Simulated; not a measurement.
GaNH5: geometry relaxation (part 1 of 2)

The run: geometry relaxation of GaNH5, multiplicity 2. Method and program: UKS PBE0/def2-SVP.

The input holds or restrains some coordinates. It belongs to a series of runs on one base structure; here: pulled along the bonds that form and break, towards end B.

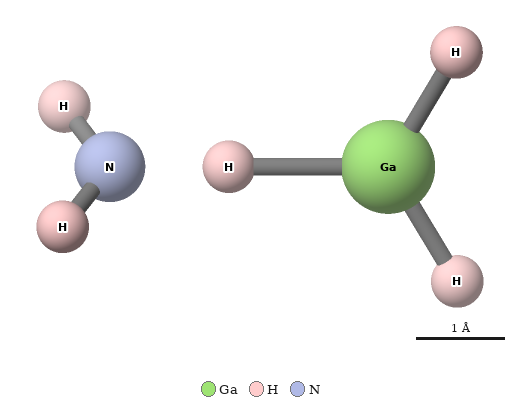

Fig. 1: The structure as given in the input (ball-and-stick view, seen at a tilt). Sticks mark near contacts. Bond lengths as drawn: Ga–H 1.57 to 1.82 Å and H–N 1.06 Å.

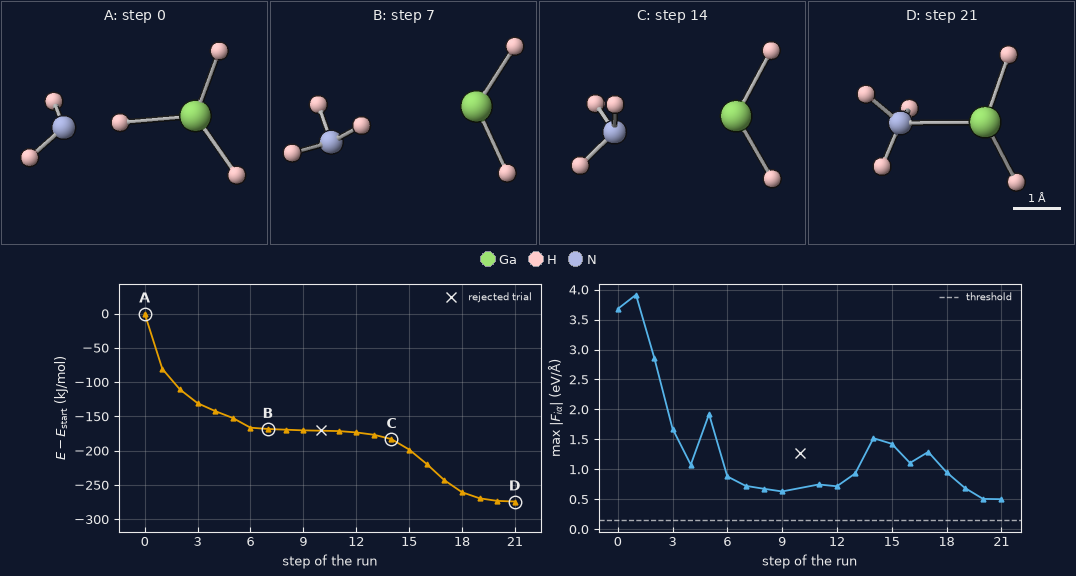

Fig. 2: Frames of the restrained relaxation (ball-and-stick view, seen at a tilt) above the curves, on which the letters mark them (the first geometry is step 0 here and step 1 in the log).

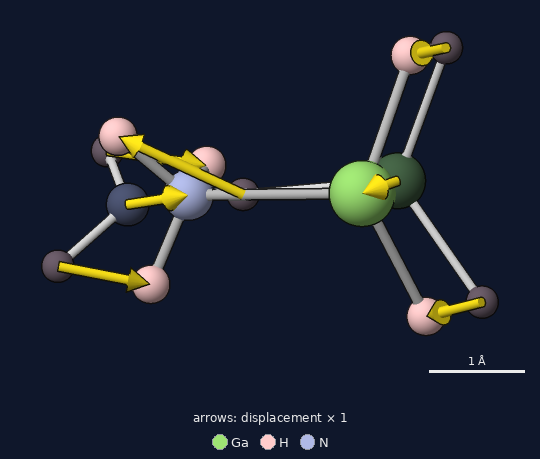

Fig. 3: Start (faint) and end (solid) with the displacements as yellow arrows, at true length (ball-and-stick view, seen at a tilt). The two geometries are laid on each other by the best rigid fit. After 21 geometry steps the energy has fallen by 274.0 kJ/mol. The largest force component goes from 3.7 to 0.5 eV/Å. The line search rejected the trial step at point 10 (counted from 0) and went back. H2 moves most after the best rigid fit: 1.47 Å. By element the largest moves are H 1.47 Å, N 0.78 Å, Ga 0.47 Å. Distances before and after: Ga1–N5 3.180 → 2.200 Å, Ga1–H2 1.820 → 2.770 Å, H2–N5 1.360 → 1.037 Å, N5–H6 1.060 → 1.020 Å. New bonds form: Ga1–N5 (3.18 → 2.20 Å), H2–N5 (1.36 → 1.04 Å). Among the angles that change: H6–N5–H7 120.0° → 107.6°. (Atoms are counted from 1 in the order of the input.)

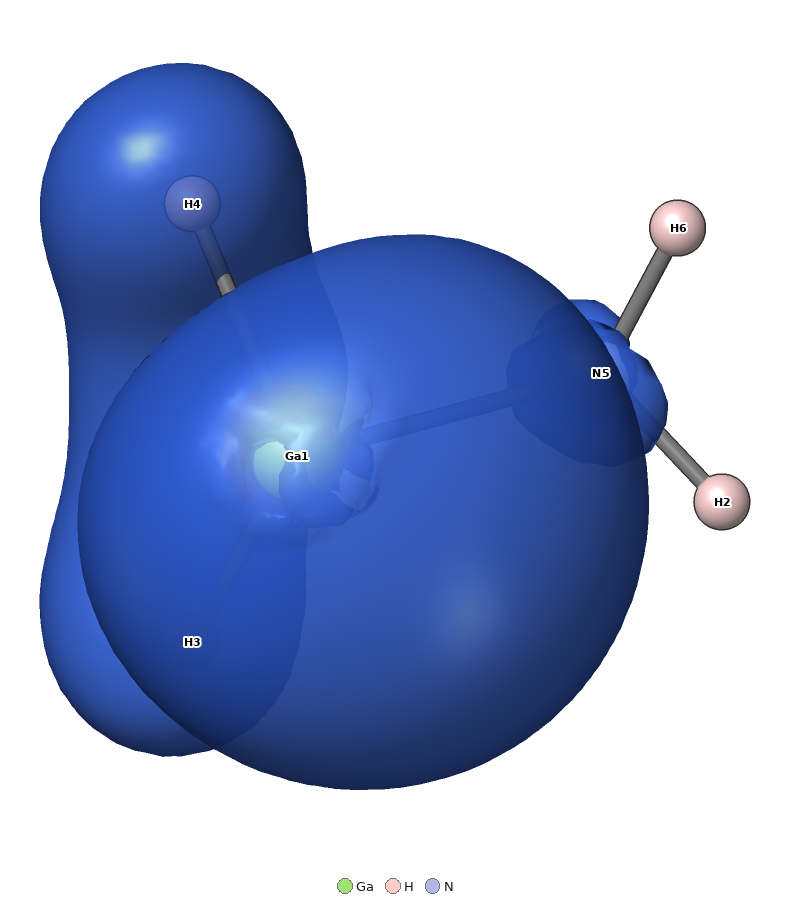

Fig. 4: Isosurfaces of the spin density (α minus β) at +0.01 (blue) and −0.01 e/Å³ (red), seen at a tilt. The unpaired spin (1 electron) lies mostly on Ga1 (about 0.8), H3 (about 0.1) and H4 (about 0.1), in electrons by Hirshfeld's partition.

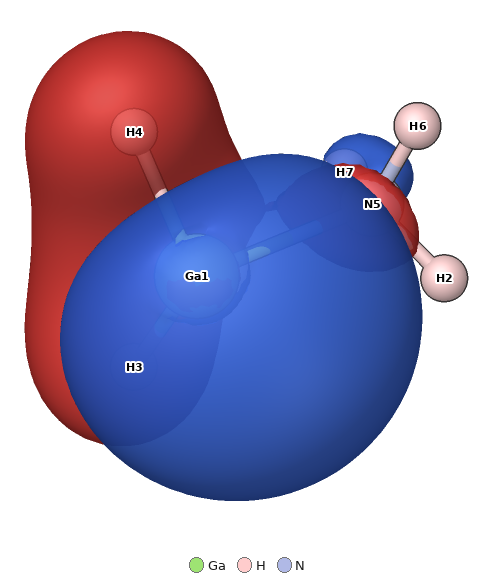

Fig. 5: One frontier orbital at ±0.08 Å⁻³ᐟ² (red and blue are the two phases), seen at a tilt. The HOMO (α), at −4.29 eV. It lies mainly on Ga1 (80 %), H3 (10 %) and H4 (10 %).

These pictures come from the run below.

## The input
```yaml
crystal:
  periodic: [false, false, false]
  atoms:
    - { symbol: Ga, position_ang: [0.0, 0.0, 0.0] }
    - { symbol: H, position_ang: [0.0, 0.0, 1.82] }
    - { symbol: H, position_ang: [1.3596, 0.0, -0.785] }
    - { symbol: H, position_ang: [-1.3596, 0.0, -0.785] }
    - { symbol: "N", position_ang: [0.0, 0.0, 3.18] }
    - { symbol: H, position_ang: [-0.496, -0.7725, 3.71] }
    - { symbol: H, position_ang: [0.496, 0.7725, 3.71] }
magnetization:
  spin_polarized: true
  initial_magnetization: 1
basis:
  gaussian: { orbitals: def2-SVP }
hamiltonian:
  xc: pbe0
relax:
  f_tol: 0.15
  max_steps: 25
  restrain:
    - { distance: [1, 4], at: 1.06, k: 30.0 }
    - { distance: [0, 1], at: 2.77, k: 30.0 }
output:
  orbitals: {}
```

Run as:
```bash
dft run input.yaml --threads 2 --pin off --max-ram 3072MiB --backend cpu --events-out ev --progress --plain --runs-dir out
```

## Log
```
The last accepted step is kept in [file] (removed where the run ends without a failure and the disk answers)
Engine: dft, aarch64-unknown-linux-gnu
Functional definition: PBE0
  parameter a = 0.25
  parameter kappa = 0.804
  parameter beta = 0.06672455060314922
  exchange = (1 - a)*pbe_x(kappa = kappa, mu = beta*pi^2/3) + a*exact_x
  correlation = pbe_c(beta = beta)
780 factors; integrals over basis functions are off by at most 4.0e-4 eV
mean field evaluation 1: about -53923.3519 eV, gradient 3.7e1 eV
mean field evaluation 2: about -53865.7608 eV, gradient 8.4e1 eV
mean field evaluation 4: about -53928.9794 eV, gradient 5.3e0 eV
mean field evaluation 8: about -53929.1227 eV, gradient 4.9e-1 eV
mean field evaluation 16: about -53929.1256 eV, gradient 2.0e-4 eV
mean field -53929.12558892 eV, -1981.8588109184 hartree, gradient 2.0e-5 eV, S^2 0.755660; 1 other end points of the search recorded, 0 dependent functions left out
the calculation of the forces begins
reference -53929.12562003 eV, -1981.8588120617 hartree; 22, 21 occupied and 49, 50 virtual orbitals, 780 factors
relax step   1: F+E_penalty+E_count = -53929.12558892 eV  Δ(F+E_penalty+E_count) = +0.000e0 eV  max|allowed force component| = 3.677e0 eV/Å  E_restraint = 14.88750000 eV  max|allowed force component, restraints' pulls added| = 4.118e1 eV/Å  Δτ_max = 0.0000 Å  (47 SCF iters, accepted)
  distance H 1 - N 4 = 1.3600 Å
  distance Ga 0 - H 1 = 1.8200 Å
these checks for a lower state are left out or cut short: starts, cluster_reference, orbital_swaps, neighbouring_geometries, increment
780 factors; integrals over basis functions are off by at most 8.4e-4 eV
mean field evaluation 32: about -53929.9616 eV, gradient 1.1e-2 eV
mean field -53929.96163787 eV, -1981.8895351508 hartree, gradient 2.6e-5 eV, S^2 0.752070; 0 other end points of the search recorded, 0 dependent functions left out
[... from here on the field's lines of each further geometry are left out, up to the last ...]
relax step   2: F+E_penalty+E_count = -53929.96163787 eV  Δ(F+E_penalty+E_count) = -8.360e-1 eV  max|allowed force component| = 3.914e0 eV/Å  E_restraint = 5.57223850 eV  max|allowed force component, restraints' pulls added| = 2.488e1 eV/Å  Δτ_max = 0.1949 Å  (33 SCF iters, accepted)
relax step   3: F+E_penalty+E_count = -53930.27247781 eV  Δ(F+E_penalty+E_count) = -3.108e-1 eV  max|allowed force component| = 2.863e0 eV/Å  E_restraint = 1.16443309 eV  max|allowed force component, restraints' pulls added| = 6.414e0 eV/Å  Δτ_max = 0.1949 Å  (32 SCF iters, accepted)
relax step   4: F+E_penalty+E_count = -53930.47956978 eV  Δ(F+E_penalty+E_count) = -2.071e-1 eV  max|allowed force component| = 1.681e0 eV/Å  E_restraint = 0.01926454 eV  max|allowed force component, restraints' pulls added| = 1.050e0 eV/Å  Δτ_max = 0.1948 Å  (32 SCF iters, accepted)
relax step   5: F+E_penalty+E_count = -53930.59917317 eV  Δ(F+E_penalty+E_count) = -1.196e-1 eV  max|allowed force component| = 1.078e0 eV/Å  E_restraint = 0.01384638 eV  max|allowed force component, restraints' pulls added| = 2.321e-1 eV/Å  Δτ_max = 0.2000 Å  (29 SCF iters, accepted)
relax step   6: F+E_penalty+E_count = -53930.70385240 eV  Δ(F+E_penalty+E_count) = -1.047e-1 eV  max|allowed force component| = 1.922e0 eV/Å  E_restraint = 0.00033266 eV  max|allowed force component, restraints' pulls added| = 1.818e0 eV/Å  Δτ_max = 0.1950 Å  (31 SCF iters, accepted)
relax step   7: F+E_penalty+E_count = -53930.84980336 eV  Δ(F+E_penalty+E_count) = -1.460e-1 eV  max|allowed force component| = 8.823e-1 eV/Å  E_restraint = 0.00400918 eV  max|allowed force component, restraints' pulls added| = 6.487e-1 eV/Å  Δτ_max = 0.2000 Å  (31 SCF iters, accepted)
relax step   8: F+E_penalty+E_count = -53930.86990731 eV  Δ(F+E_penalty+E_count) = -2.010e-2 eV  max|allowed force component| = 7.253e-1 eV/Å  E_restraint = 0.00448321 eV  max|allowed force component, restraints' pulls added| = 2.483e-1 eV/Å  Δτ_max = 0.1999 Å  (32 SCF iters, accepted)
relax step   9: F+E_penalty+E_count = -53930.88048770 eV  Δ(F+E_penalty+E_count) = -1.058e-2 eV  max|allowed force component| = 6.761e-1 eV/Å  E_restraint = 0.00581869 eV  max|allowed force component, restraints' pulls added| = 1.707e-1 eV/Å  Δτ_max = 0.0771 Å  (30 SCF iters, accepted)
relax step  10: F+E_penalty+E_count = -53930.89060387 eV  Δ(F+E_penalty+E_count) = -1.012e-2 eV  max|allowed force component| = 6.314e-1 eV/Å  E_restraint = 0.00732875 eV  max|allowed force component, restraints' pulls added| = 1.072e-1 eV/Å  Δτ_max = 0.0722 Å  (31 SCF iters, accepted)
relax step  11: F+E_penalty+E_count = -53930.87887161 eV  Δ(F+E_penalty+E_count) = +1.173e-2 eV  max|allowed force component| = 1.280e0 eV/Å  E_restraint = 0.00257924 eV  max|allowed force component, restraints' pulls added| = 1.042e0 eV/Å  Δτ_max = 0.1957 Å  (30 SCF iters, rejected (line search))
relax step  12: F+E_penalty+E_count = -53930.90134090 eV  Δ(F+E_penalty+E_count) = -1.074e-2 eV  max|allowed force component| = 7.477e-1 eV/Å  E_restraint = 0.00378013 eV  max|allowed force component, restraints' pulls added| = 3.257e-1 eV/Å  Δτ_max = 0.0974 Å  (32 SCF iters, accepted)
relax step  13: F+E_penalty+E_count = -53930.92167252 eV  Δ(F+E_penalty+E_count) = -2.033e-2 eV  max|allowed force component| = 7.180e-1 eV/Å  E_restraint = 0.00398749 eV  max|allowed force component, restraints' pulls added| = 3.388e-1 eV/Å  Δτ_max = 0.1000 Å  (30 SCF iters, accepted)
relax step  14: F+E_penalty+E_count = -53930.95677586 eV  Δ(F+E_penalty+E_count) = -3.510e-2 eV  max|allowed force component| = 9.315e-1 eV/Å  E_restraint = 0.00159140 eV  max|allowed force component, restraints' pulls added| = 8.291e-1 eV/Å  Δτ_max = 0.1496 Å  (30 SCF iters, accepted)
relax step  15: F+E_penalty+E_count = -53931.02301391 eV  Δ(F+E_penalty+E_count) = -6.624e-2 eV  max|allowed force component| = 1.520e0 eV/Å  E_restraint = 0.00271984 eV  max|allowed force component, restraints' pulls added| = 1.697e0 eV/Å  Δτ_max = 0.1950 Å  (29 SCF iters, accepted)
relax step  16: F+E_penalty+E_count = -53931.18032549 eV  Δ(F+E_penalty+E_count) = -1.573e-1 eV  max|allowed force component| = 1.427e0 eV/Å  E_restraint = 0.00001320 eV  max|allowed force component, restraints' pulls added| = 1.425e0 eV/Å  Δτ_max = 0.1949 Å  (30 SCF iters, accepted)
relax step  17: F+E_penalty+E_count = -53931.39860096 eV  Δ(F+E_penalty+E_count) = -2.183e-1 eV  max|allowed force component| = 1.107e0 eV/Å  E_restraint = 0.00009555 eV  max|allowed force component, restraints' pulls added| = 1.122e0 eV/Å  Δτ_max = 0.1958 Å  (30 SCF iters, accepted)
relax step  18: F+E_penalty+E_count = -53931.64322135 eV  Δ(F+E_penalty+E_count) = -2.446e-1 eV  max|allowed force component| = 1.291e0 eV/Å  E_restraint = 0.00058364 eV  max|allowed force component, restraints' pulls added| = 1.401e0 eV/Å  Δτ_max = 0.1960 Å  (30 SCF iters, accepted)
relax step  19: F+E_penalty+E_count = -53931.82519543 eV  Δ(F+E_penalty+E_count) = -1.820e-1 eV  max|allowed force component| = 9.525e-1 eV/Å  E_restraint = 0.00173731 eV  max|allowed force component, restraints' pulls added| = 8.809e-1 eV/Å  Δτ_max = 0.1933 Å  (30 SCF iters, accepted)
relax step  20: F+E_penalty+E_count = -53931.91714496 eV  Δ(F+E_penalty+E_count) = -9.195e-2 eV  max|allowed force component| = 6.913e-1 eV/Å  E_restraint = 0.00389631 eV  max|allowed force component, restraints' pulls added| = 4.577e-1 eV/Å  Δτ_max = 0.1995 Å  (30 SCF iters, accepted)
relax step  21: F+E_penalty+E_count = -53931.95643948 eV  Δ(F+E_penalty+E_count) = -3.929e-2 eV  max|allowed force component| = 5.072e-1 eV/Å  E_restraint = 0.00817851 eV  max|allowed force component, restraints' pulls added| = 2.932e-1 eV/Å  Δτ_max = 0.1005 Å  (30 SCF iters, accepted)
the calculation of the forces begins
reference -53931.96581823 eV, -1981.9631874206 hartree; 22, 21 occupied and 49, 50 virtual orbitals, 780 factors
relax step  22: F+E_penalty+E_count = -53931.96579103 eV  Δ(F+E_penalty+E_count) = -9.352e-3 eV  max|allowed force component| = 5.024e-1 eV/Å  E_restraint = 0.00800507 eV  max|allowed force component, restraints' pulls added| = 6.373e-2 eV/Å  Δτ_max = 0.0736 Å  (27 SCF iters, accepted)
  distance H 1 - N 4 = 1.0369 Å
  distance Ga 0 - H 1 = 2.7698 Å
780 factors; integrals over basis functions are off by at most 4.9e-4 eV
mean field evaluation 192: about -53931.9658 eV, gradient 3.1e-5 eV
mean field -53931.96579103 eV, -1981.9631864210 hartree, gradient 5.5e-5 eV, S^2 0.751313; 1 other end points of the search recorded, 0 dependent functions left out
the calculation of the forces begins
reference -53931.96581823 eV, -1981.9631874206 hartree; 22, 21 occupied and 49, 50 virtual orbitals, 780 factors
Total energy: -53931.96581823 eV, -1981.9631874206 hartree
Atom 0 at    -0.059462    -0.394824     0.226768 Å, force     0.005419    -0.018552     0.068152 eV/Å
Atom 1 at     0.790031    -0.693769     2.846125 Å, force    -0.502361     0.402637    -0.342280 eV/Å
Atom 2 at     1.275939     0.399219    -0.140676 Å, force    -0.016326     0.002536     0.007201 eV/Å
Atom 3 at    -1.479075     0.306898     0.019699 Å, force     0.024730     0.013378     0.008617 eV/Å
Atom 4 at     0.051051    -0.114854     2.405756 Å, force     0.489152    -0.405535     0.289445 eV/Å
Atom 5 at    -0.831968    -0.361162     2.854075 Å, force     0.015047     0.010084    -0.021903 eV/Å
Atom 6 at     0.253483     0.858492     2.638253 Å, force    -0.015661    -0.004547    -0.009231 eV/Å
Dipole moment:     0.060795     0.085169     1.104712 e Å
```

Run time: the PBE0/def2-SVP relaxation behind this (7 atoms in its input) needed 33 s of wall time on 2 threads of Arm Neoverse V2, with a peak memory of 0.17 GiB. The host was shared, and the program was a development build.
